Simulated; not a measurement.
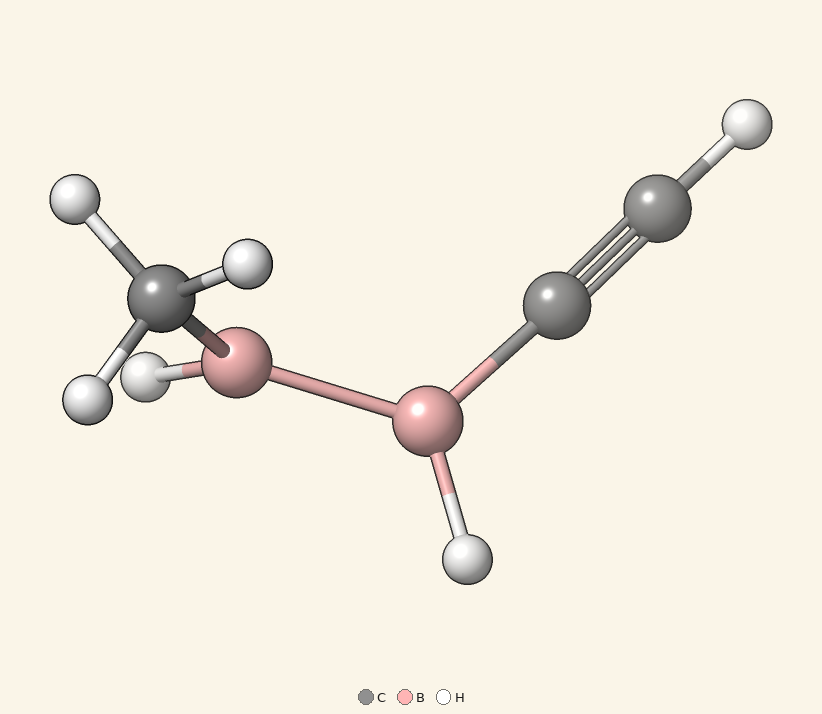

The structure as it stands in the input.

The calculation was set up as follows.

```yaml
crystal:
  periodic: [false, false, false]
  atoms:
    - {symbol: C, position_ang: [-1.439248, 1.131494, 2.365872]}
    - {symbol: C, position_ang: [-0.642719, 1.112136, 1.454841]}
    - {symbol: B, position_ang: [0.322101, 1.044630, 0.302850]}
    - {symbol: B, position_ang: [0.082372, 0.021836, -0.977969]}
    - {symbol: C, position_ang: [0.655434, -1.423875, -1.110329]}
    - {symbol: H, position_ang: [-2.133653, 1.159147, 3.173683]}
    - {symbol: H, position_ang: [1.277805, 1.772843, 0.331760]}
    - {symbol: H, position_ang: [-0.540896, 0.450215, -1.918023]}
    - {symbol: H, position_ang: [1.489154, -1.344178, -1.825507]}
    - {symbol: H, position_ang: [-0.054843, -2.110550, -1.579522]}
    - {symbol: H, position_ang: [1.049793, -1.870797, -0.197055]}
basis:
  gaussian: {orbitals: "6-31G*"}
hamiltonian: {xc: {name: revPBE}}
md: {timestep: 2 fs, n_steps: 30, ensemble: nvt_langevin, temperature: 1500, initial_velocities: maxwell_boltzmann, friction: 0.01, seed: 239}
```

It was started with:

```sh
dft run in.yaml --threads 2 --pin off --events-out ev --progress --plain --max-ram 4352MiB
```

Result (its end):

```
mean field -4556.12675252 eV, -167.4345699015 hartree, gradient 1.3e-5 eV, S^2 0.000000; 1 other end points of the search recorded, 0 dependent functions left out
the calculation of the forces begins
reference -4556.12678876 eV, -167.4345712333 hartree; 17, 17 occupied and 70, 70 virtual orbitals, 1039 factors
md step    30: t =    60.00 fs  T =  1202.9 K  F+E_penalty+E_count = -4556.12675252 eV  E_kin = 1.710358 eV  (30 SCF iters)
Total energy: -4556.12678876 eV, -167.4345712333 hartree
Atom 0 at    -0.932407     1.349244     2.768340 Å, force     1.076612    -1.792552    -3.016516 eV/Å
Atom 1 at    -0.622720     0.952490     1.590061 Å, force    -0.971078     1.937845     4.084273 eV/Å
Atom 2 at    -0.023452     1.099886     0.250297 Å, force     0.567041    -0.501288    -2.604999 eV/Å
Atom 3 at    -0.161309     0.095872    -1.181178 Å, force    -0.808459     0.501174     0.859443 eV/Å
Atom 4 at     0.788779    -1.170910    -1.210011 Å, force     2.792971    -0.797770    -0.506206 eV/Å
Atom 5 at    -1.136731     1.344722     3.821181 Å, force    -0.385230     0.158495     0.198841 eV/Å
Atom 6 at     0.816048     1.987868     0.100223 Å, force    -0.281631    -0.073056     0.211618 eV/Å
Atom 7 at    -1.082192     0.211084    -2.078768 Å, force     1.165484    -0.049202     0.900352 eV/Å
Atom 8 at     0.790219    -1.645976    -2.286934 Å, force     0.281967     0.333481     1.976425 eV/Å
Atom 9 at     0.296592    -1.853235    -0.451273 Å, force     0.200871     0.092850    -0.670571 eV/Å
Atom 10 at     2.040785    -1.133234    -0.744456 Å, force    -3.638548     0.190023    -1.432660 eV/Å
Dipole moment:     0.005278    -0.130281     0.198374 e Å
```

The calculation finished and met its thresholds.

Timing: the calculation behind this (11 atoms in its input) took 77 s of wall time on 2 threads of Intel Xeon at 2.5 GHz. The host was shared with other jobs. The program was a development build.
